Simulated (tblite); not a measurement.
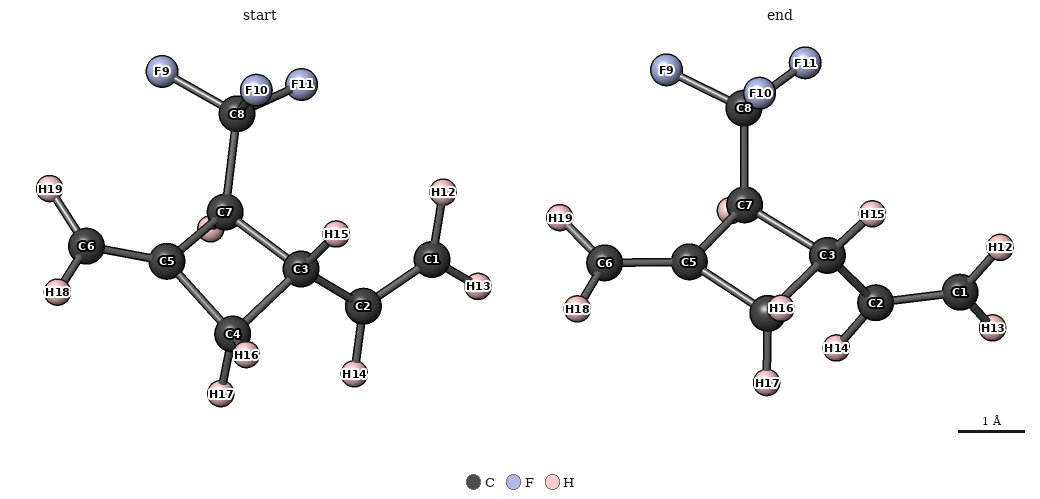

The structure of C$_{8}$H$_{9}$F$_{3}$ before (left) and after (right) a relaxation, at one scale.

Style: ball-and-stick. Shown at a tilt.

These are results of tblite, GFN2-xTB geometry optimisation, gas phase, not measurements. 

Summarise the run.

An H atom moves most after the best rigid fit: 1.03 Å. Largest moves by element: H 1.03 Å, F 0.55 Å, C 0.51 Å. Among the contacts that change: C–H 1.116 → 1.088 Å, C–C 1.539 → 1.512 Å, C–C 1.573 → 1.554 Å, C–C 1.337 → 1.320 Å. Bond angles that change, for instance: C–C–C 83.8° → 88.8°, C–C–C 119.0° → 114.5°, C–C–H 119.4° → 115.1°. Groups turn about C–C by about 40°. After 113 geometry steps the energy has fallen by 27.5 kJ/mol.

Cost: the GFN2-xTB geometry optimisation behind this (20 atoms in its input) took 2.1 s of wall time on 2 threads of Intel Xeon Platinum 8259CL, with a peak memory of 0.18 GiB. The host was shared with other jobs, which can slow a run.
